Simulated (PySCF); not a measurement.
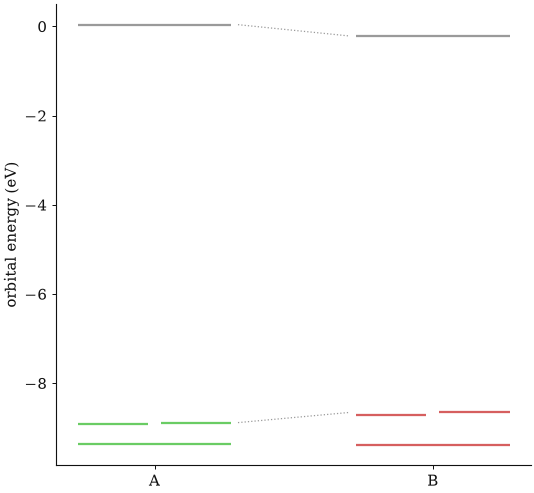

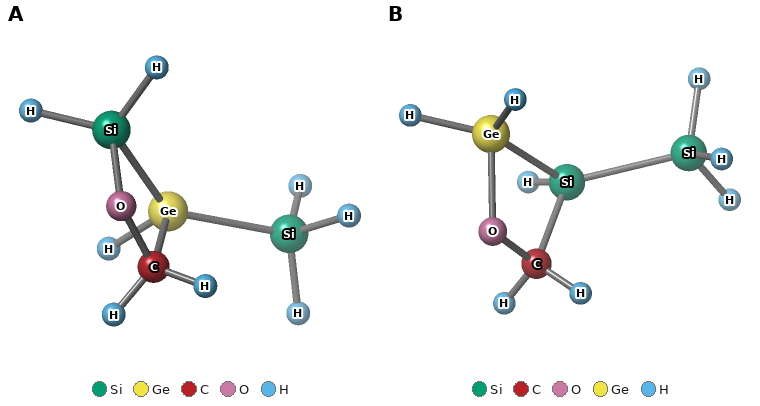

Related molecules: A is CH₈GeOSi₂, SMILES [SiH3][Ge@H]1[CH2]O[SiH2]1, singlet; B is CH₈GeOSi₂, SMILES [SiH3][Si@H]1C[O][GeH2]1, singlet. Frontier orbital energies, CAM-B3LYP/def2-SVPD with PySCF, at a GFN2-xTB geometry (no frequency check); drawn are at most three filled levels and, in grey, the LUMO with any level within 0.03 eV of it; dotted lines join the HOMOs and the LUMOs.

What does the change do to the frontier levels?

From A to B the HOMO rises by 0.23 eV and the LUMO falls by 0.25 eV, so the separation goes from 8.92 to 8.44 eV.

Limits of at least one run: empty levels above zero depend strongly on the basis; the tight-binding geometry is rougher than a DFT one and adds to the error.

Of two timed runs behind this (TDDFT CAM-B3LYP/def2-SVPD; inputs of 13 atoms), the shorter took 44 s of wall time and the longer 45 s, on one thread of Arm Neoverse V1. The hosts were shared, so the times are rough.
